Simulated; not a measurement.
**BNH2: molecular dynamics (part 1 of 5)**

- system: BNH2
- method: RKS PBE-D4/def2-SVP

It belongs to a series of runs on one base structure; here: dynamics from the highest image of the converged band. Figures and captions count atoms from 1; the log counts them from 0 in places.

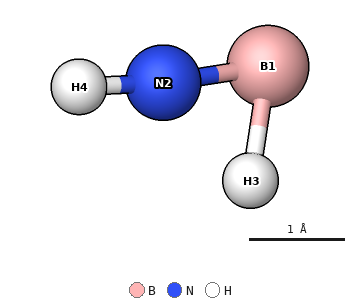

Figure 1. The structure as given in the input (ball-and-stick view, seen at a tilt; atoms are numbered from 1 in the order of the input).

### Input file
```yaml
crystal:
  periodic: [false, false, false]
  atoms:
    - { symbol: B, position_ang: [-0.978125, -0.030567, 0.484948] }
    - { symbol: "N", position_ang: [0.200796, 0.307753, 0.040228] }
    - { symbol: H, position_ang: [-0.334124, -0.934398, -0.263251] }
    - { symbol: H, position_ang: [1.111453, 0.657222, -0.261925] }
basis:
  gaussian: { orbitals: def2-SVP }
hamiltonian:
  xc: pbe
  dispersion: d4
md:
  timestep: 0.5
  n_steps: 200
  ensemble: nve
  temperature: 300.0
  initial_velocities: maxwell_boltzmann
  seed: 9928
```

Hardware: 1 thread of Intel Xeon @ 2.50GHz (Skylake/Cascade Lake), 189 GiB of memory available, shared host.

Command:
```bash
dft run input.yaml --threads 1 --pin off --max-ram 2048MiB --backend cpu --events-out ev --progress --plain --runs-dir out
```

### The program's output
```
Engine: dft, x86_64-unknown-linux-gnu
Functional definition: PBE
  parameter kappa = 0.804
  parameter beta = 0.06672455060314922
  exchange = pbe_x(kappa = kappa, mu = beta*pi^2/3)
  correlation = pbe_c(beta = beta)
442 factors; their error is unknown
mean field evaluation 1: about -2185.2874 eV, gradient 5.2e1 eV
mean field evaluation 2: about -2157.5901 eV, gradient 1.1e2 eV
mean field evaluation 4: about -2190.9305 eV, gradient 7.3e0 eV
mean field evaluation 8: about -2191.1472 eV, gradient 1.3e-1 eV
mean field evaluation 16: about -2191.1316 eV, gradient 1.3e-5 eV
mean field -2191.13159109 eV, -80.5226007701 hartree, gradient 1.3e-5 eV, S^2 0.000000; 0 other end points of the search recorded, 0 dependent functions left out
the calculation of the forces begins
reference -2191.13161646 eV, -80.5226017025 hartree; 7, 7 occupied and 31, 31 virtual orbitals, 442 factors
md step     0: t =     0.00 fs  T =   300.0 K  F+E_penalty+E_count = -2191.16200389 eV  E_kin = 0.077556 eV  conserved = -2191.08444789 eV  (25 SCF iters)
these checks for a lower state are left out or cut short: starts, cluster_reference, orbital_swaps, neighbouring_geometries, increment
442 factors; their error is unknown
mean field -2191.12734811 eV, -80.5224448436 hartree, gradient 5.0e-6 eV, S^2 0.000000; 0 other end points of the search recorded, 0 dependent functions left out
the calculation of the forces begins
reference -2191.12737348 eV, -80.5224457758 hartree; 7, 7 occupied and 31, 31 virtual orbitals, 442 factors
md step     1: t =     0.50 fs  T =   284.0 K  F+E_penalty+E_count = -2191.15771758 eV  E_kin = 0.073413 eV  conserved = -2191.08430456 eV  (29 SCF iters)
[... from here on the SCF iterations and repeated set-up lines of each step are left out, up to the last step ...]
md step     2: t =     1.00 fs  T =   244.1 K  F+E_penalty+E_count = -2191.14713945 eV  E_kin = 0.063111 eV  conserved = -2191.08402882 eV  (29 SCF iters)
md step     3: t =     1.50 fs  T =   196.3 K  F+E_penalty+E_count = -2191.13449336 eV  E_kin = 0.050760 eV  conserved = -2191.08373328 eV  (29 SCF iters)
md step     4: t =     2.00 fs  T =   158.2 K  F+E_penalty+E_count = -2191.12440229 eV  E_kin = 0.040894 eV  conserved = -2191.08350811 eV  (29 SCF iters)
md step     5: t =     2.50 fs  T =   143.2 K  F+E_penalty+E_count = -2191.12042602 eV  E_kin = 0.037017 eV  conserved = -2191.08340912 eV  (28 SCF iters)
md step     6: t =     3.00 fs  T =   157.3 K  F+E_penalty+E_count = -2191.12413452 eV  E_kin = 0.040676 eV  conserved = -2191.08345844 eV  (29 SCF iters)
md step     7: t =     3.50 fs  T =   197.7 K  F+E_penalty+E_count = -2191.13474433 eV  E_kin = 0.051100 eV  conserved = -2191.08364432 eV  (29 SCF iters)
md step     8: t =     4.00 fs  T =   253.1 K  F+E_penalty+E_count = -2191.14933653 eV  E_kin = 0.065422 eV  conserved = -2191.08391500 eV  (28 SCF iters)
md step     9: t =     4.50 fs  T =   307.7 K  F+E_penalty+E_count = -2191.16373256 eV  E_kin = 0.079558 eV  conserved = -2191.08417449 eV  (28 SCF iters)
md step    10: t =     5.00 fs  T =   347.2 K  F+E_penalty+E_count = -2191.17405004 eV  E_kin = 0.089754 eV  conserved = -2191.08429654 eV  (27 SCF iters)
md step    11: t =     5.50 fs  T =   365.4 K  F+E_penalty+E_count = -2191.17865265 eV  E_kin = 0.094474 eV  conserved = -2191.08417848 eV  (27 SCF iters)
md step    12: t =     6.00 fs  T =   370.6 K  F+E_penalty+E_count = -2191.17964053 eV  E_kin = 0.095816 eV  conserved = -2191.08382482 eV  (28 SCF iters)
md step    13: t =     6.50 fs  T =   383.9 K  F+E_penalty+E_count = -2191.18264526 eV  E_kin = 0.099246 eV  conserved = -2191.08339888 eV  (27 SCF iters)
md step    14: t =     7.00 fs  T =   429.9 K  F+E_penalty+E_count = -2191.19427935 eV  E_kin = 0.111129 eV  conserved = -2191.08315040 eV  (27 SCF iters)
md step    15: t =     7.50 fs  T =   522.9 K  F+E_penalty+E_count = -2191.21840627 eV  E_kin = 0.135177 eV  conserved = -2191.08322968 eV  (27 SCF iters)
md step    16: t =     8.00 fs  T =   659.1 K  F+E_penalty+E_count = -2191.25393860 eV  E_kin = 0.170382 eV  conserved = -2191.08355704 eV  (27 SCF iters, 3 dispersion substeps)
md step    17: t =     8.50 fs  T =   820.5 K  F+E_penalty+E_count = -2191.29601295 eV  E_kin = 0.212120 eV  conserved = -2191.08389284 eV  (26 SCF iters, 3 dispersion substeps)
md step    18: t =     9.00 fs  T =   988.4 K  F+E_penalty+E_count = -2191.33955043 eV  E_kin = 0.255522 eV  conserved = -2191.08402862 eV  (27 SCF iters, 3 dispersion substeps)
md step    19: t =     9.50 fs  T =  1154.9 K  F+E_penalty+E_count = -2191.38245990 eV  E_kin = 0.298553 eV  conserved = -2191.08390710 eV  (28 SCF iters, 3 dispersion substeps)
md step    20: t =    10.00 fs  T =  1326.9 K  F+E_penalty+E_count = -2191.42664569 eV  E_kin = 0.343040 eV  conserved = -2191.08360549 eV  (27 SCF iters, 3 dispersion substeps)
md step    21: t =    10.50 fs  T =  1522.9 K  F+E_penalty+E_count = -2191.47694203 eV  E_kin = 0.393689 eV  conserved = -2191.08325347 eV  (27 SCF iters, 3 dispersion substeps)
md step    22: t =    11.00 fs  T =  1764.5 K  F+E_penalty+E_count = -2191.53913413 eV  E_kin = 0.456165 eV  conserved = -2191.08296915 eV  (28 SCF iters, 3 dispersion substeps)
md step    23: t =    11.50 fs  T =  2070.4 K  F+E_penalty+E_count = -2191.61807687 eV  E_kin = 0.535244 eV  conserved = -2191.08283277 eV  (27 SCF iters, 3 dispersion substeps)
md step    24: t =    12.00 fs  T =  2450.5 K  F+E_penalty+E_count = -2191.71637646 eV  E_kin = 0.633491 eV  conserved = -2191.08288498 eV  (27 SCF iters, 3 dispersion substeps)
md step    25: t =    12.50 fs  T =  2903.4 K  F+E_penalty+E_count = -2191.83372076 eV  E_kin = 0.750592 eV  conserved = -2191.08312867 eV  (27 SCF iters, 3 dispersion substeps)
md step    26: t =    13.00 fs  T =  3416.9 K  F+E_penalty+E_count = -2191.96685695 eV  E_kin = 0.883332 eV  conserved = -2191.08352491 eV  (27 SCF iters, 3 dispersion substeps)
md step    27: t =    13.50 fs  T =  3969.9 K  F+E_penalty+E_count = -2192.11027545 eV  E_kin = 1.026290 eV  conserved = -2191.08398517 eV  (27 SCF iters, 3 dispersion substeps)
md step    28: t =    14.00 fs  T =  4538.5 K  F+E_penalty+E_count = -2192.25767619 eV  E_kin = 1.173299 eV  conserved = -2191.08437692 eV  (26 SCF iters, 3 dispersion substeps)
md step    29: t =    14.50 fs  T =  5104.0 K  F+E_penalty+E_count = -2192.40405408 eV  E_kin = 1.319485 eV  conserved = -2191.08456953 eV  (26 SCF iters, 3 dispersion substeps)
md step    30: t =    15.00 fs  T =  5659.6 K  F+E_penalty+E_count = -2192.54763529 eV  E_kin = 1.463108 eV  conserved = -2191.08452733 eV  (25 SCF iters, 3 dispersion substeps)
md step    31: t =    15.50 fs  T =  6211.8 K  F+E_penalty+E_count = -2192.69026651 eV  E_kin = 1.605875 eV  conserved = -2191.08439170 eV  (25 SCF iters, 3 dispersion substeps)
md step    32: t =    16.00 fs  T =  6772.1 K  F+E_penalty+E_count = -2192.83515047 eV  E_kin = 1.750711 eV  conserved = -2191.08443945 eV  (24 SCF iters, 3 dispersion substeps)
md step    33: t =    16.50 fs  T =  7341.2 K  F+E_penalty+E_count = -2192.98271393 eV  E_kin = 1.897842 eV  conserved = -2191.08487220 eV  (25 SCF iters, 3 dispersion substeps)
md step    34: t =    17.00 fs  T =  7899.1 K  F+E_penalty+E_count = -2193.12768407 eV  E_kin = 2.042064 eV  conserved = -2191.08561981 eV  (25 SCF iters, 3 dispersion substeps)
md step    35: t =    17.50 fs  T =  8408.5 K  F+E_penalty+E_count = -2193.26013512 eV  E_kin = 2.173753 eV  conserved = -2191.08638254 eV  (25 SCF iters, 3 dispersion substeps)
md step    36: t =    18.00 fs  T =  8831.2 K  F+E_penalty+E_count = -2193.36990128 eV  E_kin = 2.283035 eV  conserved = -2191.08686598 eV  (25 SCF iters, 3 dispersion substeps)
md step    37: t =    18.50 fs  T =  9144.5 K  F+E_penalty+E_count = -2193.45099445 eV  E_kin = 2.364034 eV  conserved = -2191.08696065 eV  (24 SCF iters, 3 dispersion substeps)
md step    38: t =    19.00 fs  T =  9347.7 K  F+E_penalty+E_count = -2193.50332415 eV  E_kin = 2.416577 eV  conserved = -2191.08674761 eV  (25 SCF iters, 3 dispersion substeps)
md step    39: t =    19.50 fs  T =  9458.2 K  F+E_penalty+E_count = -2193.53152384 eV  E_kin = 2.445127 eV  conserved = -2191.08639646 eV  (25 SCF iters, 3 dispersion substeps)
md step    40: t =    20.00 fs  T =  9501.2 K  F+E_penalty+E_count = -2193.54231768 eV  E_kin = 2.456246 eV  conserved = -2191.08607190 eV  (25 SCF iters, 3 dispersion substeps)
md step    41: t =    20.50 fs  T =  9500.2 K  F+E_penalty+E_count = -2193.54188550 eV  E_kin = 2.455999 eV  conserved = -2191.08588647 eV  (25 SCF iters, 3 dispersion substeps)
md step    42: t =    21.00 fs  T =  9469.8 K  F+E_penalty+E_count = -2193.53401613 eV  E_kin = 2.448130 eV  conserved = -2191.08588650 eV  (25 SCF iters, 3 dispersion substeps)
md step    43: t =    21.50 fs  T =  9412.4 K  F+E_penalty+E_count = -2193.51933206 eV  E_kin = 2.433281 eV  conserved = -2191.08605135 eV  (25 SCF iters, 3 dispersion substeps)
md step    44: t =    22.00 fs  T =  9319.7 K  F+E_penalty+E_count = -2193.49563417 eV  E_kin = 2.409336 eV  conserved = -2191.08629778 eV  (24 SCF iters, 3 dispersion substeps)
md step    45: t =    22.50 fs  T =  9178.3 K  F+E_penalty+E_count = -2193.45927472 eV  E_kin = 2.372783 eV  conserved = -2191.08649147 eV  (25 SCF iters, 3 dispersion substeps)
md step    46: t =    23.00 fs  T =  8977.4 K  F+E_penalty+E_count = -2193.40733480 eV  E_kin = 2.320847 eV  conserved = -2191.08648759 eV  (24 SCF iters, 3 dispersion substeps)
md step    47: t =    23.50 fs  T =  8718.0 K  F+E_penalty+E_count = -2193.33996152 eV  E_kin = 2.253773 eV  conserved = -2191.08618830 eV  (25 SCF iters, 3 dispersion substeps)
md step    48: t =    24.00 fs  T =  8417.6 K  F+E_penalty+E_count = -2193.26175980 eV  E_kin = 2.176114 eV  conserved = -2191.08564546 eV  (25 SCF iters, 3 dispersion substeps)
md step    49: t =    24.50 fs  T =  8107.0 K  F+E_penalty+E_count = -2193.18090015 eV  E_kin = 2.095817 eV  conserved = -2191.08508304 eV  (25 SCF iters, 3 dispersion substeps)
md step    50: t =    25.00 fs  T =  7817.3 K  F+E_penalty+E_count = -2193.10569661 eV  E_kin = 2.020920 eV  conserved = -2191.08477674 eV  (25 SCF iters, 3 dispersion substeps)
md step    51: t =    25.50 fs  T =  7564.9 K  F+E_penalty+E_count = -2193.04052179 eV  E_kin = 1.955680 eV  conserved = -2191.08484170 eV  (25 SCF iters, 3 dispersion substeps)
md step    52: t =    26.00 fs  T =  7345.5 K  F+E_penalty+E_count = -2192.98410044 eV  E_kin = 1.898959 eV  conserved = -2191.08514188 eV  (25 SCF iters, 3 dispersion substeps)
md step    53: t =    26.50 fs  T =  7140.9 K  F+E_penalty+E_count = -2192.93147786 eV  E_kin = 1.846058 eV  conserved = -2191.08541977 eV  (25 SCF iters, 3 dispersion substeps)
md step    54: t =    27.00 fs  T =  6933.1 K  F+E_penalty+E_count = -2192.87784526 eV  E_kin = 1.792346 eV  conserved = -2191.08549908 eV  (26 SCF iters, 3 dispersion substeps)
md step    55: t =    27.50 fs  T =  6714.8 K  F+E_penalty+E_count = -2192.82128835 eV  E_kin = 1.735918 eV  conserved = -2191.08537026 eV  (26 SCF iters, 3 dispersion substeps)
md step    56: t =    28.00 fs  T =  6490.5 K  F+E_penalty+E_count = -2192.76307203 eV  E_kin = 1.677931 eV  conserved = -2191.08514071 eV  (26 SCF iters, 3 dispersion substeps)
md step    57: t =    28.50 fs  T =  6270.7 K  F+E_penalty+E_count = -2192.70604931 eV  E_kin = 1.621106 eV  conserved = -2191.08494359 eV  (26 SCF iters, 3 dispersion substeps)
md step    58: t =    29.00 fs  T =  6064.0 K  F+E_penalty+E_count = -2192.65254000 eV  E_kin = 1.567661 eV  conserved = -2191.08487880 eV  (26 SCF iters, 3 dispersion substeps)
md step    59: t =    29.50 fs  T =  5870.8 K  F+E_penalty+E_count = -2192.60269844 eV  E_kin = 1.517707 eV  conserved = -2191.08499116 eV  (26 SCF iters, 3 dispersion substeps)
md step    60: t =    30.00 fs  T =  5680.5 K  F+E_penalty+E_count = -2192.55378201 eV  E_kin = 1.468511 eV  conserved = -2191.08527125 eV  (26 SCF iters, 3 dispersion substeps)
md step    61: t =    30.50 fs  T =  5472.2 K  F+E_penalty+E_count = -2192.50032030 eV  E_kin = 1.414662 eV  conserved = -2191.08565808 eV  (26 SCF iters, 3 dispersion substeps)
md step    62: t =    31.00 fs  T =  5218.5 K  F+E_penalty+E_count = -2192.43511730 eV  E_kin = 1.349077 eV  conserved = -2191.08604048 eV  (26 SCF iters, 3 dispersion substeps)
md step    63: t =    31.50 fs  T =  4892.5 K  F+E_penalty+E_count = -2192.35107104 eV  E_kin = 1.264809 eV  conserved = -2191.08626172 eV  (26 SCF iters, 3 dispersion substeps)
md step    64: t =    32.00 fs  T =  4477.5 K  F+E_penalty+E_count = -2192.24368858 eV  E_kin = 1.157534 eV  conserved = -2191.08615443 eV  (26 SCF iters, 3 dispersion substeps)
md step    65: t =    32.50 fs  T =  3976.9 K  F+E_penalty+E_count = -2192.11372837 eV  E_kin = 1.028117 eV  conserved = -2191.08561175 eV  (26 SCF iters, 3 dispersion substeps)
md step    66: t =    33.00 fs  T =  3419.8 K  F+E_penalty+E_count = -2191.96878387 eV  E_kin = 0.884085 eV  conserved = -2191.08469878 eV  (26 SCF iters, 3 dispersion substeps)
md step    67: t =    33.50 fs  T =  2856.6 K  F+E_penalty+E_count = -2191.82220345 eV  E_kin = 0.738500 eV  conserved = -2191.08370325 eV  (27 SCF iters, 3 dispersion substeps)
md step    68: t =    34.00 fs  T =  2342.7 K  F+E_penalty+E_count = -2191.68867285 eV  E_kin = 0.605644 eV  conserved = -2191.08302868 eV  (26 SCF iters, 3 dispersion substeps)
md step    69: t =    34.50 fs  T =  1915.7 K  F+E_penalty+E_count = -2191.57817851 eV  E_kin = 0.495247 eV  conserved = -2191.08293130 eV  (26 SCF iters, 3 dispersion substeps)
md step    70: t =    35.00 fs  T =  1581.5 K  F+E_penalty+E_count = -2191.49218209 eV  E_kin = 0.408857 eV  conserved = -2191.08332513 eV  (26 SCF iters, 3 dispersion substeps)
md step    71: t =    35.50 fs  T =  1318.8 K  F+E_penalty+E_count = -2191.42479574 eV  E_kin = 0.340935 eV  conserved = -2191.08386055 eV  (27 SCF iters, 3 dispersion substeps)
md step    72: t =    36.00 fs  T =  1097.3 K  F+E_penalty+E_count = -2191.36786723 eV  E_kin = 0.283674 eV  conserved = -2191.08419286 eV  (27 SCF iters, 3 dispersion substeps)
md step    73: t =    36.50 fs  T =   897.2 K  F+E_penalty+E_count = -2191.31612860 eV  E_kin = 0.231945 eV  conserved = -2191.08418369 eV  (27 SCF iters, 3 dispersion substeps)
md step    74: t =    37.00 fs  T =   717.5 K  F+E_penalty+E_count = -2191.26939499 eV  E_kin = 0.185483 eV  conserved = -2191.08391171 eV  (27 SCF iters, 3 dispersion substeps)
md step    75: t =    37.50 fs  T =   572.2 K  F+E_penalty+E_count = -2191.23150129 eV  E_kin = 0.147936 eV  conserved = -2191.08356517 eV  (27 SCF iters, 3 dispersion substeps)
md step    76: t =    38.00 fs  T =   480.3 K  F+E_penalty+E_count = -2191.20749169 eV  E_kin = 0.124164 eV  conserved = -2191.08332731 eV  (28 SCF iters, 3 dispersion substeps)
md step    77: t =    38.50 fs  T =   454.5 K  F+E_penalty+E_count = -2191.20079371 eV  E_kin = 0.117485 eV  conserved = -2191.08330898 eV  (24 SCF iters, 3 dispersion substeps)
md step    78: t =    39.00 fs  T =   494.9 K  F+E_penalty+E_count = -2191.21146443 eV  E_kin = 0.127937 eV  conserved = -2191.08352716 eV  (28 SCF iters, 3 dispersion substeps)
md step    79: t =    39.50 fs  T =   587.9 K  F+E_penalty+E_count = -2191.23589266 eV  E_kin = 0.151980 eV  conserved = -2191.08391233 eV  (28 SCF iters, 3 dispersion substeps)
md step    80: t =    40.00 fs  T =   710.0 K  F+E_penalty+E_count = -2191.26787356 eV  E_kin = 0.183543 eV  conserved = -2191.08433079 eV  (29 SCF iters, 3 dispersion substeps)
md step    81: t =    40.50 fs  T =   835.9 K  F+E_penalty+E_count = -2191.30071121 eV  E_kin = 0.216092 eV  conserved = -2191.08461934 eV  (29 SCF iters, 3 dispersion substeps)
md step    82: t =    41.00 fs  T =   948.2 K  F+E_penalty+E_count = -2191.32977388 eV  E_kin = 0.245132 eV  conserved = -2191.08464184 eV  (28 SCF iters, 3 dispersion substeps)
md step    83: t =    41.50 fs  T =  1045.3 K  F+E_penalty+E_count = -2191.35458544 eV  E_kin = 0.270221 eV  conserved = -2191.08436432 eV  (28 SCF iters, 3 dispersion substeps)
md step    84: t =    42.00 fs  T =  1142.6 K  F+E_penalty+E_count = -2191.37928789 eV  E_kin = 0.295378 eV  conserved = -2191.08390996 eV  (27 SCF iters, 3 dispersion substeps)
md step    85: t =    42.50 fs  T =  1265.6 K  F+E_penalty+E_count = -2191.41071533 eV  E_kin = 0.327196 eV  conserved = -2191.08351960 eV  (27 SCF iters, 3 dispersion substeps)
md step    86: t =    43.00 fs  T =  1436.4 K  F+E_penalty+E_count = -2191.45475070 eV  E_kin = 0.371350 eV  conserved = -2191.08340059 eV  (27 SCF iters, 3 dispersion substeps)
md step    87: t =    43.50 fs  T =  1661.9 K  F+E_penalty+E_count = -2191.51321697 eV  E_kin = 0.429641 eV  conserved = -2191.08357628 eV  (27 SCF iters, 3 dispersion substeps)
md step    88: t =    44.00 fs  T =  1932.5 K  F+E_penalty+E_count = -2191.58348306 eV  E_kin = 0.499598 eV  conserved = -2191.08388472 eV  (28 SCF iters, 3 dispersion substeps)
md step    89: t =    44.50 fs  T =  2230.8 K  F+E_penalty+E_count = -2191.66083459 eV  E_kin = 0.576715 eV  conserved = -2191.08411973 eV  (28 SCF iters, 3 dispersion substeps)
md step    90: t =    45.00 fs  T =  2543.1 K  F+E_penalty+E_count = -2191.74160586 eV  E_kin = 0.657444 eV  conserved = -2191.08416217 eV  (27 SCF iters, 3 dispersion substeps)
md step    91: t =    45.50 fs  T =  2866.7 K  F+E_penalty+E_count = -2191.82510197 eV  E_kin = 0.741100 eV  conserved = -2191.08400161 eV  (26 SCF iters, 3 dispersion substeps)
md step    92: t =    46.00 fs  T =  3211.2 K  F+E_penalty+E_count = -2191.91385130 eV  E_kin = 0.830165 eV  conserved = -2191.08368635 eV  (27 SCF iters, 3 dispersion substeps)
md step    93: t =    46.50 fs  T =  3595.7 K  F+E_penalty+E_count = -2192.01284216 eV  E_kin = 0.929560 eV  conserved = -2191.08328241 eV  (26 SCF iters, 3 dispersion substeps)
md step    94: t =    47.00 fs  T =  4044.1 K  F+E_penalty+E_count = -2192.12836656 eV  E_kin = 1.045483 eV  conserved = -2191.08288362 eV  (26 SCF iters, 3 dispersion substeps)
md step    95: t =    47.50 fs  T =  4579.1 K  F+E_penalty+E_count = -2192.26644103 eV  E_kin = 1.183792 eV  conserved = -2191.08264872 eV  (25 SCF iters, 3 dispersion substeps)
md step    96: t =    48.00 fs  T =  5212.9 K  F+E_penalty+E_count = -2192.43043720 eV  E_kin = 1.347641 eV  conserved = -2191.08279589 eV  (25 SCF iters, 3 dispersion substeps)
md step    97: t =    48.50 fs  T =  5936.1 K  F+E_penalty+E_count = -2192.61811759 eV  E_kin = 1.534612 eV  conserved = -2191.08350583 eV  (26 SCF iters, 3 dispersion substeps)
md step    98: t =    49.00 fs  T =  6710.0 K  F+E_penalty+E_count = -2192.81944224 eV  E_kin = 1.734673 eV  conserved = -2191.08476928 eV  (25 SCF iters, 3 dispersion substeps)
md step    99: t =    49.50 fs  T =  7468.7 K  F+E_penalty+E_count = -2193.01711179 eV  E_kin = 1.930803 eV  conserved = -2191.08630906 eV  (24 SCF iters, 3 dispersion substeps)
md step   100: t =    50.00 fs  T =  8134.9 K  F+E_penalty+E_count = -2193.19070658 eV  E_kin = 2.103029 eV  conserved = -2191.08767797 eV  (26 SCF iters, 3 dispersion substeps)
md step   101: t =    50.50 fs  T =  8643.4 K  F+E_penalty+E_count = -2193.32297186 eV  E_kin = 2.234492 eV  conserved = -2191.08848035 eV  (26 SCF iters, 3 dispersion substeps)
md step   102: t =    51.00 fs  T =  8961.0 K  F+E_penalty+E_count = -2193.40517687 eV  E_kin = 2.316599 eV  conserved = -2191.08857830 eV  (26 SCF iters, 3 dispersion substeps)
md step   103: t =    51.50 fs  T =  9092.4 K  F+E_penalty+E_count = -2193.43871843 eV  E_kin = 2.350561 eV  conserved = -2191.08815737 eV  (26 SCF iters, 3 dispersion substeps)
md step   104: t =    52.00 fs  T =  9069.4 K  F+E_penalty+E_count = -2193.43221312 eV  E_kin = 2.344626 eV  conserved = -2191.08758727 eV  (25 SCF iters, 3 dispersion substeps)
md step   105: t =    52.50 fs  T =  8931.5 K  F+E_penalty+E_count = -2193.39610944 eV  E_kin = 2.308959 eV  conserved = -2191.08715014 eV  (25 SCF iters, 3 dispersion substeps)
md step   106: t =    53.00 fs  T =  8709.0 K  F+E_penalty+E_count = -2193.33829932 eV  E_kin = 2.251449 eV  conserved = -2191.08685009 eV  (25 SCF iters, 3 dispersion substeps)
md step   107: t =    53.50 fs  T =  8421.5 K  F+E_penalty+E_count = -2193.26358522 eV  E_kin = 2.177120 eV  conserved = -2191.08646548 eV  (25 SCF iters, 3 dispersion substeps)
```

Time and hardware: the PBE-D4/def2-SVP dynamics run behind this (4 atoms in its input) took 6.8 min on one thread of Intel Xeon at 2.5 GHz (Skylake/Cascade Lake). The machine was shared, and the program was a development build.
